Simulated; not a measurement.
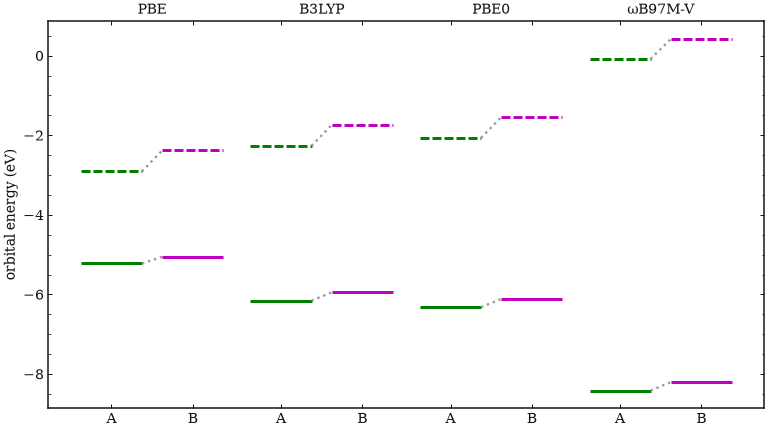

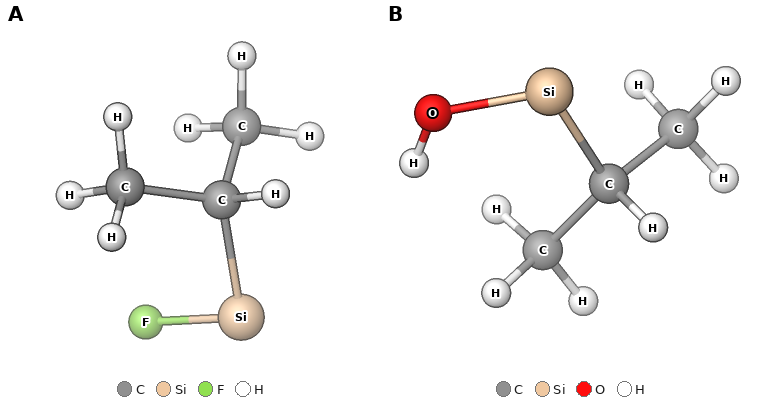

One change: A, C₃H₇FSi (SMILES CC(C)[Si]F), becomes B, C₃H₈OSi (SMILES CC(C)[Si]O). F on Si is replaced by OH. HOMO (solid) and LUMO (dashed) computed in def2-TZVPP at PBE0-D4/def2-TZVP geometries, both minima by their frequencies, gas phase. Empty levels above zero depend strongly on the basis.

Question: What does the change do to HOMO and LUMO?

Answer: PBE: the HOMO rises by 0.17 eV, the LUMO rises by 0.53 eV, and the separation goes from 2.31 to 2.67 eV. B3LYP: the HOMO rises by 0.21 eV, the LUMO rises by 0.53 eV, and the separation goes from 3.89 to 4.21 eV. PBE0: the HOMO rises by 0.21 eV, the LUMO rises by 0.53 eV, and the separation goes from 4.25 to 4.57 eV. ωB97M-V: the HOMO rises by 0.21 eV, the LUMO rises by 0.50 eV, and the separation goes from 8.33 to 8.62 eV.

Question: Do the functionals agree on the effect?

Answer: They agree on the direction for both levels; the HOMO shift lies between 0.17 and 0.21 eV and the LUMO shift between 0.50 and 0.53 eV, while the separations themselves differ by up to 6.0 eV between functionals.

Known limits of this run: one conformer of each flexible molecule.
